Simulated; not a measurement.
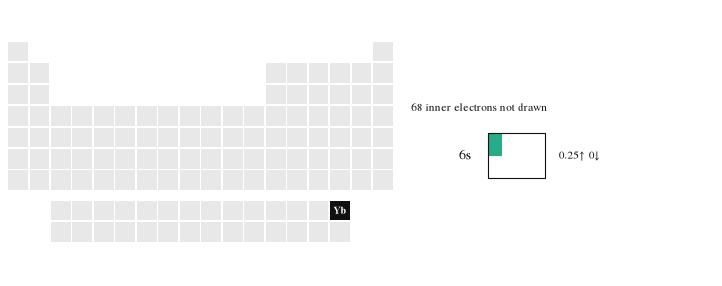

Fig. 1: Left, the place of ytterbium in the periodic table; right, the outer shells as the input fills them: a box for each of the 2l + 1 orbitals, shaded by the share of the shell that is filled, up spin in the upper half and down spin in the lower, with the electron count at the right.

**Atomic calculation, with input and output: Yb (charge +1.75)**

Yb (charge +1.75), configuration [Xe] 4f14 6s0.25 6s0. Level asked for: scalar-relativistic Kohn-Sham, SCAN, spin-polarised, spherical densities, finite nucleus (a radial solver).

### Input file
```
Z 70
configuration [Xe] 4f14 6s0.25 6s0
relativity scalar-relativistic
functional scan,scan
spin polarised
nucleus finite rms 5.3108 fm
c 137.035999084
```

Energies in input and log are in hartree, lengths in bohr (the nuclear radius in fm).

Hardware: 1 CPU thread, shared host.

### The program's output
```
6s      2   0.0000          -1.28932298
Etot 1.8078137609397456e+39
Ekin -2.254689072632814e+39
Encl -1.0438261770862977e+22
Eh 4.062502833572795e+39
Exc -2.3524878606565592e+26
err 8.523157335668171e+28
it 6
```

### Outcome

- outcome: not converged
- total energy: 1807813760939745598373569970294640082944.0000 hartree
- kinetic energy: −2254689072632814010640643685460794671104.0000 hartree
- electron–nucleus energy: −10438261770862976827392.0000 hartree
- Hartree energy: 4062502833572794745086128701129915105280.0000 hartree
- exchange–correlation energy: −235248786065655917784858624.0000 hartree
- SCF iterations: 6

### Diagnosis

The run did not meet its convergence test in 6 iterations, so its last values are not results.

Time and hardware: the run behind this lasted 0.43 s of wall time on one thread (processor not recorded).
